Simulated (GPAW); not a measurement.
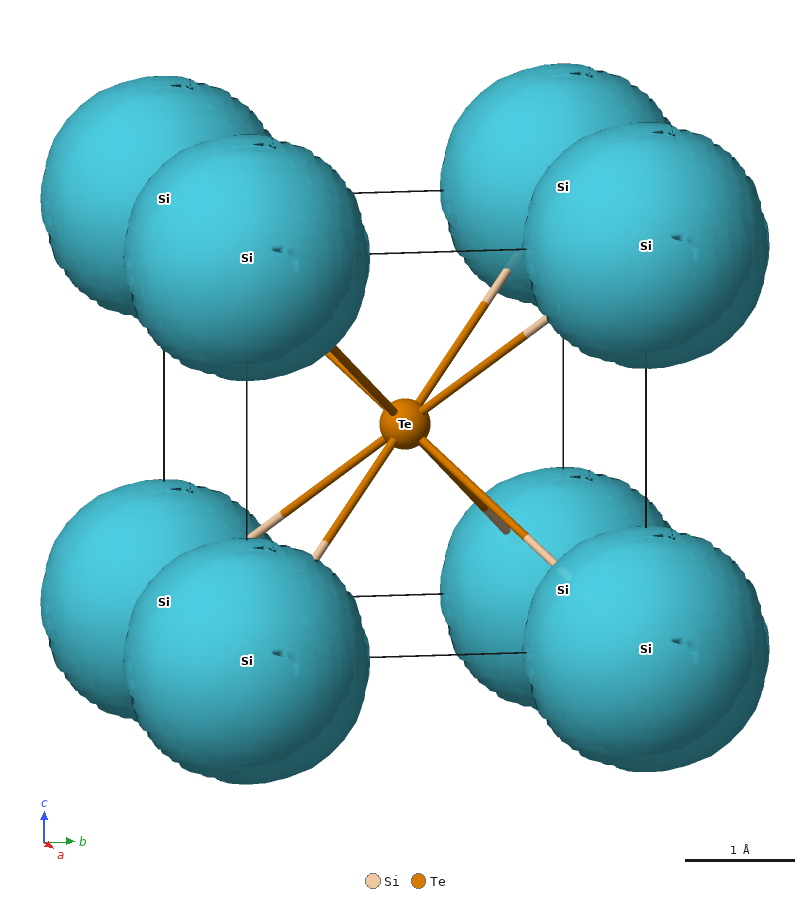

SiTe. Isosurface of the electron localisation function at 0.65 (cyan), seen slightly off an axis. Only the valence region is drawn (cores and ρ < 0.01 e/Å³ removed). Sticks mark near contacts.

Space group Pm-3m; a generated structure, not necessarily the stable one; computed pressure about −6 GPa in this cell.

The calculation used Kohn-Sham DFT of a periodic cell, PBE, GPAW PAW data sets (gpaw-data 1.2.1) in GPAW 26.7.0.

In a PAW calculation such maps are meaningful between the atoms, not at the nuclei.

```yaml
crystal:
  lattice:
    - [3.76795, 0.00000, 0.00000]
    - [0.00000, 3.76795, 0.00000]
    - [0.00000, 0.00000, 3.76795]
  atoms:
    - { symbol: Si, position: [0.00000, 0.00000, 0.00000] }
    - { symbol: Te, position: [0.50000, 0.50000, 0.50000] }
```

What do the ELF domains correspond to?

Answer. At this value the surface marks out one region wrapped around Si (its valence shell), counted in one cell of 2 atoms. Regions shared between cells count once.

Values along the shortest contacts:
Si–Te (3.26 Å): the ELF peaks at about 0.70 in the valence shell of Si, 1.1 Å from its nucleus, and is about 0.40 at the midpoint.

Run time: the GPAW run behind this (2 atoms in its input) took 3.2 s of wall time on one thread of Arm Neoverse V2. The host was shared, so the time is rough.
